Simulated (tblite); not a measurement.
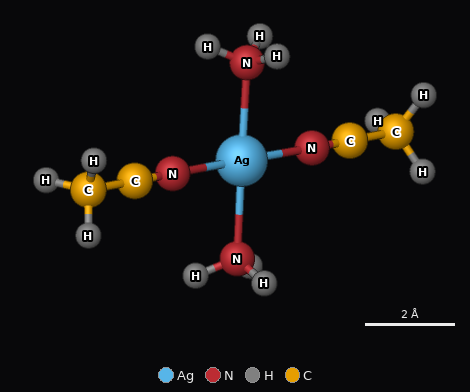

Figure 1. The structure (ball-and-stick view, seen at a tilt). Sticks mark near contacts. Bond lengths as drawn: Ag–N 2.12 to 2.30 Å, C–C 1.40 Å, C–H 1.09 Å, C–N 1.15 Å and H–N 1.02 Å.

Md calculation of C₄H₁₂AgN₄ (charge +2)

The run: md calculation of C₄H₁₂AgN₄, charge +2, multiplicity 2. Method and program: GFN1-xTB, R-SCC (tblite 0.8.0).

The run did not end well. The geometry comes from this level: GFN2-xTB.

Input (xtb_job.py)
```python
# GFN1-xTB molecular dynamics with ASE
import json
import numpy as np
from ase import Atoms
from tblite.ase import TBLite
from ase.units import kcal, mol as mol_
from ase.units import Debye
from ase import units
from ase.md.velocitydistribution import MaxwellBoltzmannDistribution, Stationary, ZeroRotation
from ase.md.verlet import VelocityVerlet

molecule = Atoms(
    symbols=["Ag", "N", "H", "H", "H", "N", "C", "C", "H", "H", "H", "N", "H", "H", "H", "N", "C", "C", "H", "H", "H"],
    positions=[
        [0.000380, 0.000030, -0.020060],
        [2.296860, -0.015500, -0.025370],
        [2.664040, -0.048360, 0.926530],
        [2.689650, 0.815520, -0.466540],
        [2.678100, -0.822170, -0.518810],
        [0.010200, 2.115370, 0.002340],
        [0.007390, 3.266050, 0.000390],
        [0.003680, 4.669050, -0.004210],
        [0.873370, 5.042780, 0.536260],
        [-0.901020, 5.038180, 0.478910],
        [0.035840, 5.034780, -1.030680],
        [-2.295180, 0.015530, 0.020590],
        [-2.642810, 0.025300, 0.980210],
        [-2.696780, -0.804860, -0.432300],
        [-2.685870, 0.834060, -0.445050],
        [-0.011220, -2.115290, 0.005080],
        [-0.008290, -3.265940, 0.002560],
        [-0.005290, -4.669030, -0.001700],
        [-0.866020, -5.042720, 0.552930],
        [0.907320, -5.038120, 0.466430],
        [-0.054390, -5.034670, -1.027500],
    ],
)
start = molecule.get_positions()

molecule.calc = TBLite(method="GFN1-xTB", charge=2, multiplicity=2, verbosity=0)
MaxwellBoltzmannDistribution(molecule, temperature_K=300, rng=np.random.default_rng(683))
Stationary(molecule)
ZeroRotation(molecule)
dyn = VelocityVerlet(molecule, timestep=3.0 * units.fs, trajectory="md.traj", logfile="-", loginterval=1)
dyn.run(20)
print(f"E: {molecule.get_potential_energy() / (kcal / mol_):.6f} kcal/mol")
print(f"Dipole: {np.linalg.norm(molecule.get_dipole_moment()) / Debye:.4f} D")
print("Charges:", np.round(molecule.get_charges(), 4))
print("Final positions (angstrom):")
for a in molecule:
    print(f"{a.symbol:<2} {a.x:12.6f} {a.y:12.6f} {a.z:12.6f}")
json.dump(dict(energy=molecule.get_potential_energy(), forces=molecule.get_forces().tolist(), dipole=molecule.get_dipole_moment().tolist(), charges=molecule.get_charges().tolist(),
               symbols=molecule.get_chemical_symbols(), start=start.tolist(), final=molecule.positions.tolist()), open("results.json", "w"))
```

Machine: 1 thread of Arm Neoverse V2, 24 GiB of memory available, shared host.

Launch command:
```bash
python xtb_job.py
```

Log
```
Time[ps]      Etot[eV]     Epot[eV]     Ekin[eV]    T[K]
0.0000        -830.4746    -831.2936       0.8190   301.7
0.0030        -829.7878    -830.4503       0.6625   244.1
0.0060        -828.4656    -829.1740       0.7084   261.0
0.0090        -827.5725    -828.6101       1.0376   382.3
0.0120        -825.5636    -828.1026       2.5389   935.3
0.0150        -790.0027    -818.8993      28.8966  10645.4
0.0180        -720.0963    -814.4724      94.3761  34767.9
tblite.exceptions.TBLiteRuntimeError: SCF not converged in 250 cycles

The above exception was the direct cause of the following exception:

ase.calculators.calculator.CalculationFailed: SCF not converged in 250 cycles
```

What the run reported

| quantity | value |
| --- | --- |
| outcome | not converged |
| wall time | 0.86 s |
| peak memory | 0.11 GiB |

What went wrong

Settings chosen away from the usual ones: time_step. The run did not converge. Its last values are not results. The record of the run, not the program, notes: no spin polarisation.
